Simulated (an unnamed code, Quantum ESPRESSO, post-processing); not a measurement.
# CO in line between two Na chains: ballistic transmission, part 4 of 4

Aim: the zero-bias transmission with pwcond for this junction: CO in line between two Na chains.

Quantum ESPRESSO 7.5; plane-wave DFT, PBE, GBRV ultrasoft pseudopotentials; cross-check by the unnamed code with PAW datasets.

So far. Step 2 (Ground state): The run needed 22 iterations to bring the estimated error under 1e-07 Ry; the largest force on any atom, held or free, is 1.59 eV/Å.

### Step 5. Cross-check with the unnamed code

A second code with its own PAW datasets, on the same atoms.

Level of this step: plane-wave DFT, PBE, unnamed-code PAW (unnamed code).

Contents of input.yaml:

```yaml
crystal:
  lattice:
    - [7.5, 0.0, 0.0]
    - [0.0, 7.5, 0.0]
    - [0.0, 0.0, 41.6383]
  atoms:
    - { symbol: Na, position: [0.5, 0.5, 0.0] }
    - { symbol: Na, position: [0.5, 0.5, 0.0792539561] }
    - { symbol: Na, position: [0.5, 0.5, 0.1585079122] }
    - { symbol: Na, position: [0.5, 0.5, 0.2377618683] }
    - { symbol: Na, position: [0.5, 0.5, 0.3170158244] }
    - { symbol: Na, position: [0.5, 0.5, 0.3962697805] }
    - { symbol: C, position: [0.5, 0.5, 0.4477656388] }
    - { symbol: O, position: [0.5, 0.5, 0.4756246052] }
    - { symbol: Na, position: [0.5, 0.5, 0.5244762634] }
    - { symbol: Na, position: [0.5, 0.5, 0.6037302195] }
    - { symbol: Na, position: [0.5, 0.5, 0.6829841756] }
    - { symbol: Na, position: [0.5, 0.5, 0.7622381317] }
    - { symbol: Na, position: [0.5, 0.5, 0.8414920878] }
    - { symbol: Na, position: [0.5, 0.5, 0.9207460439] }
kpoints:
  mp_grid: { grid: [1, 1, 4] }
hamiltonian:
  xc: pbe
scf:
  occupations: { method: fermi_dirac, width: 0.1 }
  convergence: { dr2_threshold: 1.0e-08 }
output:
  transmission:
    leads: [[0, 1]]
    e_range: [-2.0, 2.0]
    de: 0.05
    kmesh: [1, 1]
    reduced_basis: true
  write_potential: true
  write_density: true
  volumetric_format: npy
```

On the command line:

```bash
$ dft run input.yaml --threads 4 --pin off --max-ram 8192MiB --backend cpu --events-out ev --progress --plain --runs-dir out
```

Numbers of over 12 decimals in the logs are rounded to 6 here.

The program printed:

```text
Engine: dft, aarch64-unknown-linux-gnu
Pseudopotentials: kind: paw
Pseudopotential: Na, paw, valence charge 9, recommended cutoff 420 eV (normal), Na.paw
Pseudopotential: C, paw, valence charge 4, recommended cutoff 420 eV (normal), C.paw
Pseudopotential: O, paw, valence charge 6, recommended cutoff 420 eV (normal), O.paw
Functional definition: PBE
  parameter kappa = 0.804
  parameter beta = 0.066725
  exchange = pbe_x(kappa = kappa, mu = beta*pi^2/3)
  correlation = pbe_c(beta = beta)
Crystal: 14 atoms, lattice volume = 2342.154 Å³
Basis set: ecut = 420 eV, 45779 PW (Γ)
Bands: 73, of which v1, the nominal top of the filled ones, is band 59 counted from 1 (58 counted from 0)
Symmetry: 8 space group operations
Space group: P4mm (ITA 99), of the structure as read, at distance tolerance 1.3e-4 Å
k-points: 3 of 4 (time reversal used)
Non-local potential: Na, projectors of the file, l = 0: 3, l = 1: 2, l = 2: 1
Non-local potential: C, projectors of the file, l = 0: 2, l = 1: 2, l = 2: 1
Non-local potential: O, projectors of the file, l = 0: 2, l = 1: 2, l = 2: 1
PAW form: soft (Blöchl's): semilocal exchange-correlation on the pseudo side does not see the compensation charge
PAW one-centre angular grid: Na, 110 points (default); XC on 64 Gauss nodes
PAW one-centre angular grid: C, 110 points (default); XC on 64 Gauss nodes
PAW one-centre angular grid: O, 110 points (default); XC on 64 Gauss nodes
Initial density: superposition of atomic densities (neutral atoms: chi_scale 0, normalization atom), corrected by the library's trained network
Initial wavefunctions: pseudopotential atomic-orbital guess
Functional: x = pbe(κ = 0.804, μ = 0.219515), c = pbe(β = 0.066725)
SCF iter   1: F=—  HF=-18648.952825 eV  |F-HF|=—  |Δ(HF+E_count)|=         —  Δρ=5.40e-3  dr2=1.31e1  ethr=1.77e-3  ⟨swp⟩=17.0  Hψ=1161  notcnv=0
preconditioner: auto → LDOS  [insulator: Δε(μ)=0.269 eV  Ē_g=2.021 eV  σ=0.100 eV  W_gap=0.58  n_scr=156 (ndim 8)  ℏωp=2.7 eV  f_vac=0.591  D(μ)=9.79/eV (n_scr^D=22)  ε∞_Penn≈2.7  β→1.0]
SCF iter   2: F=—  HF=-18647.454137 eV  |F-HF|=—  |Δ(HF+E_count)|=    1.50e0  Δρ=2.08e-3  dr2=6.96e-1  ethr=1.77e-3  ⟨swp⟩=11.0  Hψ=674  notcnv=0  defer=8
SCF iter   3: F=—  HF=-18647.530496 eV  |F-HF|=—  |Δ(HF+E_count)|=   7.64e-2  Δρ=1.74e-3  dr2=3.17e-1  ethr=5.90e-4  ⟨swp⟩=5.3  Hψ=356  notcnv=0  defer=3
SCF iter   4: F=—  HF=-18647.519412 eV  |F-HF|=—  |Δ(HF+E_count)|=   1.11e-2  Δρ=7.39e-4  dr2=3.01e-2  ethr=2.69e-4  ⟨swp⟩=5.0  Hψ=331  notcnv=0  defer=8
SCF iter   5: F=—  HF=-18647.524713 eV  |F-HF|=—  |Δ(HF+E_count)|=   5.30e-3  Δρ=5.10e-4  dr2=1.13e-2  ethr=2.55e-5  ⟨swp⟩=2.0  Hψ=442  notcnv=0
SCF iter   6: F=—  HF=-18647.525087 eV  |F-HF|=—  |Δ(HF+E_count)|=   3.74e-4  Δρ=3.20e-4  dr2=2.85e-3  ethr=9.60e-6  ⟨swp⟩=2.0  Hψ=411  notcnv=0
SCF iter   7: F=—  HF=-18647.524869 eV  |F-HF|=—  |Δ(HF+E_count)|=   2.18e-4  Δρ=1.13e-4  dr2=5.82e-4  ethr=2.41e-6  ⟨swp⟩=2.0  Hψ=399  notcnv=0
SCF iter   8: F=—  HF=-18647.524950 eV  |F-HF|=—  |Δ(HF+E_count)|=   8.09e-5  Δρ=7.95e-5  dr2=3.08e-4  ethr=4.93e-7  ⟨swp⟩=2.0  Hψ=240  notcnv=0
SCF iter   9: F=—  HF=-18647.524961 eV  |F-HF|=—  |Δ(HF+E_count)|=   1.11e-5  Δρ=5.41e-5  dr2=1.22e-4  ethr=2.61e-7  ⟨swp⟩=2.0  Hψ=238  notcnv=0
SCF iter  10: F=—  HF=-18647.524959 eV  |F-HF|=—  |Δ(HF+E_count)|=   2.09e-6  Δρ=3.42e-5  dr2=3.81e-5  ethr=1.04e-7  ⟨swp⟩=1.7  Hψ=221  notcnv=0
SCF iter  11: F=—  HF=-18647.524967 eV  |F-HF|=—  |Δ(HF+E_count)|=   7.97e-6  Δρ=1.15e-5  dr2=4.14e-6  ethr=3.23e-8  ⟨swp⟩=2.0  Hψ=366  notcnv=0
SCF iter  12: F=—  HF=-18647.524723 eV  |F-HF|=—  |Δ(HF+E_count)|=   2.43e-4  Δρ=5.37e-6  dr2=1.25e-6  ethr=3.51e-9  ⟨swp⟩=2.0  Hψ=405  notcnv=0
SCF iter  13: F=—  HF=-18647.524724 eV  |F-HF|=—  |Δ(HF+E_count)|=   1.90e-7  Δρ=1.80e-6  dr2=9.90e-8  ethr=1.06e-9  ⟨swp⟩=2.0  Hψ=413  notcnv=0
SCF iter  14: F=—  HF=-18647.524724 eV  |F-HF|=—  |Δ(HF+E_count)|=   4.88e-8  Δρ=4.50e-7  dr2=1.41e-8  ethr=8.39e-11  ⟨swp⟩=2.0  Hψ=405  notcnv=0
SCF iter  15: F=-18647.524724 eV  HF=-18647.524724 eV  |F-HF|=8.08e-10  |Δ(HF+E_count)|=   5.21e-9  Δρ=2.26e-7  dr2=2.95e-9  ethr=8.47e-12  ⟨swp⟩=31.3  Hψ=853  notcnv=0
SCF 1 converged in 15 iterations: F = -18647.524724 eV  dr2 = 2.95e-9
  greatest PAW one-centre occupation: 0.999 electrons in one spin orbital (limit 2), on the Na atom at site 8 (counted from 0), in its partial waves of l = 0
transmission: 53 of 318 steps passed
transmission: 106 of 318 steps passed
[...]
transmission: 318 of 318 steps passed
WARN: The input density's exchange-correlation potential varies sharply where the density is thin. Do not read a vacuum level from v_tot or v_xc, or from such a field of the output density. On a cell that repeats whose density bears no net charge and no dipole along the vacuum's axis use v_es (v_loc + v_h of the components); under efield.dipole_correction with no amplitude use v_es + v_field, which holds any external [...]
SCF converged after 15 iterations
Free energy (F): -18647.524724 eV
Harris-Foulkes:  -18647.524724 eV  (|F-HF|=8.08e-10)
Internal energy: -18647.116877 eV  (E = F + TS)
E sigma→0 (E₀):  -18647.320800 eV
Entropy (-TS):   -0.407846 eV (-29.132 meV/atom)
Fermi energy:    -2.062632 eV
--- Per-component energies (eV) ---
  E_band       = -3485.341084
  E_kinetic    = 1693.202025
  E_local      = -25649.978334  (includes V_loc(G=0)·N_el)
  E_nonlocal   = 1458.820535
  E_hartree    = 10131.409835
  E_xc         = -569.036475
  E_vxc        = -727.356703  (∫ρ·V_xc dr)
  E_paw        = -3415.772967  (= ΣΔE_a)
  E_vpaw       = -522.851908  (= ΣTr[D̂ρ^β])
  E_aug_tail   = 0.002130  (compensation charges beyond the density's cutoff)
  E_ewald      = -2295.763626
  E_smearing   = -0.407846  (= −TS)
  E_closure    = -0.000000  (closes the sum)
  Σ components = -18647.524724   (vs F -18647.524724, Δ=0.00e0)
--- Band table (eV) ---
  k-point 0: bands = [... 55 lower, -2.7404, -2.5821, -2.3716, -2.1288, -1.8861, -1.8861, -1.8407, -1.4834, ... 10 higher]
  k-point 1: bands = [... 55 lower, -2.7417, -2.5803, -2.3733, -2.1281, -1.8861, -1.8861, -1.8390, -1.4901, ... 10 higher]
  k-point 2: bands = [... 55 lower, -2.7430, -2.5786, -2.3750, -2.1274, -1.8861, -1.8861, -1.8372, -1.4965, ... 10 higher]
--- Transmission ---
  basis      : 497 plane waves across, 53 finite elements along
  points     : 1, standing for a mesh of 1 x 1
  energies   : 81 from -2.000000 to 2.000000 eV about the Fermi level, 0.050000 eV apart; the leads are filled to 0.000000 eV, and channels, transmission and decay are at 0.000000 eV
  crystal 0  : Na1, at the sites [0, 1], period 3.3000 Å, over 39.60 Å; its Hamiltonian steps by up to 25.3 meV: too much for a lead, lay more layers or, if its atoms are ordered, name the step of that order
    offset         : up to 0.0000 Å between an atom of the period and one for which it stands
    channels       : 1.000000e0 a spin
    conductance    : none, the energies end too early or step too widely for 300 K: set another output.transmission.e_range or a lower de, or, where they end at an eighth of basis.ecutwfc, a higher one
  junction   : crystal 0 to crystal 0, 1.65 to 39.99 Å
    transmission   : 8.663251e-6 a spin
    error estimate : 3.676033e-10 a spin from the reduction of the transverse basis, at the most 6.693585e-6 at 2.000000 eV
    conductance    : none, the energies end too early or step too widely for 300 K: set another output.transmission.e_range or a lower de, or, where they end at an eighth of basis.ecutwfc, a higher one
```

The job ended after 42 s (4 threads of Arm Neoverse V2, shared host; peak memory 2.4 GiB; 2.6 min of CPU time).

This step gave:

```
free energy                                  : -18647.5247 eV
energy at zero smearing                      : -18647.3208 eV
smearing term TS                             : 0.4078 eV
Fermi energy                                 : -2.063 eV
symmetry operations                          : 8
transmission at the Fermi level, one spin    : 8.66e-6
lead channels at the Fermi level, one spin   : 1
step of the lead's Hamiltonian over a period : 25.3 meV
```

Per spin. The transmission by energy, zero at the Fermi level:

```tsv
energy (eV)	transmission
-2.000	0
-1.800	0
-1.600	0
-1.400	0
-1.200	0
-1.000	0
-0.800	4.8e-4
-0.600	8.8e-4
-0.400	7.1e-4
-0.200	3.2e-4
0.000	8.7e-6
0.200	2.2e-4
0.400	0.00119
0.600	0.00356
0.800	0.00888
1.000	0.0197
1.200	0.0405
1.400	0.0813
1.600	0.162
1.800	0.320
2.000	0.633
```

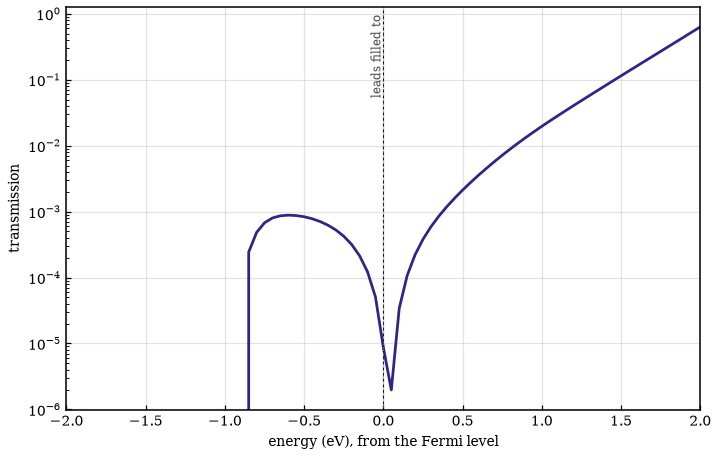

Transmission against energy.

Per spin. Table of open channels by energy, zero at the Fermi level:

```tsv
energy (eV)	open channels
-1.000	0
-0.800	1
-0.600	1
-0.400	1
-0.200	1
0.000	1
0.200	1
0.400	1
0.600	1
0.800	1
1.000	1
1.200	1
1.400	1
1.600	1
1.800	1
2.000	1
```

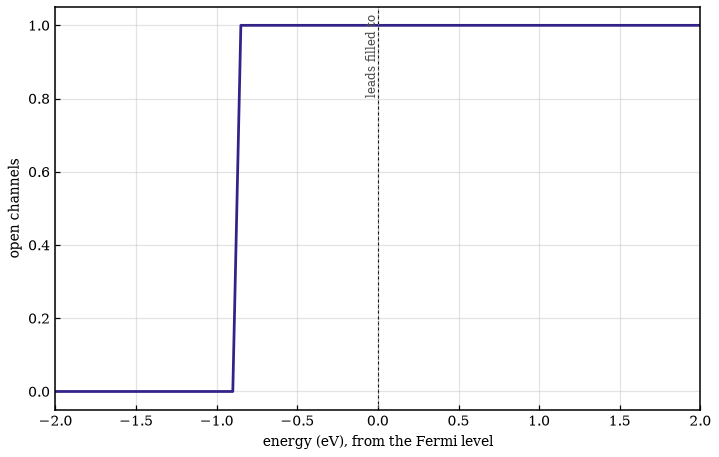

Open channels against energy.

### Step 6. All levels side by side

All levels:

```tsv
step	T at the Fermi level (per spin)	conductance (G0)	r.m.s. T(E) from the first	CPU time of the step (s)	peak memory (GiB)
unnamed code	8.66e-6	-	0	154.9	2.35
pwcond	0	0	0.05175	-	-
pwcond, changed setting	0	0	0.05174	-	-
```

Per spin. The transmission by energy, zero at the Fermi level:

```tsv
energy (eV)	unnamed code	pwcond	pwcond, changed setting
-2.00	0	0	0
-1.70	0	0	0
-1.40	0	0	0
-1.10	0	0	0
-0.80	4.8e-4	4.0e-4	4.0e-4
-0.50	8.4e-4	6.5e-4	6.5e-4
-0.20	3.2e-4	1.5e-4	1.5e-4
0.00	8.7e-6	0	0
0.20	2.2e-4	5.7e-4	5.7e-4
0.50	0.00212	0.00347	0.00347
0.80	0.00888	0.0128	0.0128
1.10	0.0284	0.0396	0.0395
1.40	0.0813	0.116	0.116
1.70	0.227	0.326	0.326
2.00	0.633	0.825	0.826
```

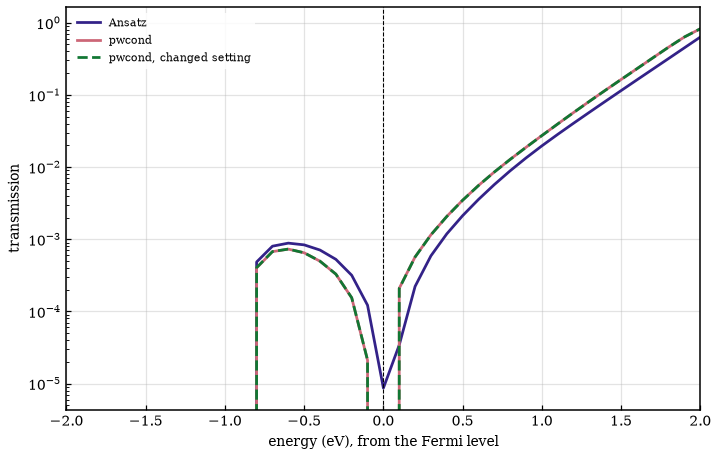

Transmission against energy.

### Step 7. Results

| Property | Result |
| --- | --- |
| conductance by pwcond, in doubt | 0 G₀ |
| conductance by the unnamed code | 8.7e-6 G₀ |

In words: pwcond (PBE, GBRV ultrasoft) gives 0 G₀ and the unnamed code (PAW) 8.7e-6 G₀ a cell at the Fermi level; the pwcond value is in doubt, since its lead, cut out of the junction cell, has no channel at the Fermi level while the second code's lead has. No independent third code was run. The unnamed code for its part finds a step of 25 meV across the lead's period inside the junction cell, more than a lead should have. The geometry is as built, not relaxed, and the leads are short.

[Logs are printed without paths, hosts, clocks, repeated set-up lines and the standing remarks that a program may print on its own settings, such as how far it seeks lower states.]

[Hosts, paths, dates, database ids (printed as entryN), source tags and the programs' standing remarks are cut or masked in the printed files.]

[Maps of the electrostatic potential energy from the unnamed code leave out the sawtooth potential of an applied field or a dipole correction, so their vacuum need not be flat; planar profiles and work functions include it.]
